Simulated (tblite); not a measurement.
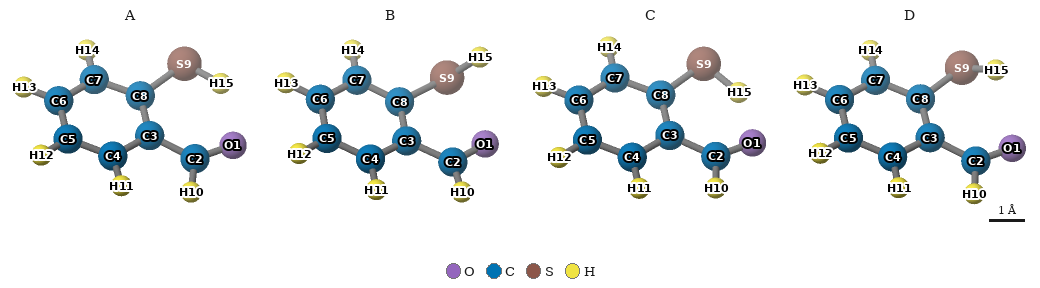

4 geometries from one relaxation of C7H6OS, in shuffled order. The picture is a ball-and-stick view, seen at a tilt.

These are results of GFN2-xTB geometry optimisation, gas phase (tblite 0.8.0), not measurements. 

Q: Order the frames from highest to lowest energy.

A: B, D, A, C. They are steps 0, 12, 21, 64, at +98.9 kJ/mol, +23.2 kJ/mol, +8.76 kJ/mol relative to the last. After 64 geometry steps the energy has fallen by 98.9 kJ/mol. The atom that moves furthest after the best rigid fit is H15 (1.10 Å). Largest moves by element: H 1.10 Å, S 0.42 Å, O 0.33 Å, C 0.21 Å. Near-neighbour distances that change, for instance: O1–S9 2.479 → 2.954 Å, S9–H15 1.434 → 1.343 Å, O1–C2 1.266 → 1.218 Å, C8–S9 1.792 → 1.746 Å. Among the angles between lasting bonds that change: C8–S9–H15 108.3° → 94.4°, C3–C2–H10 126.4° → 113.3°, O1–C2–C3 116.8° → 127.4°. Groups turn about C8–S9 by about 70°. The run took 0.72 s on 1 thread of Arm Neoverse N1, with other jobs on the host.
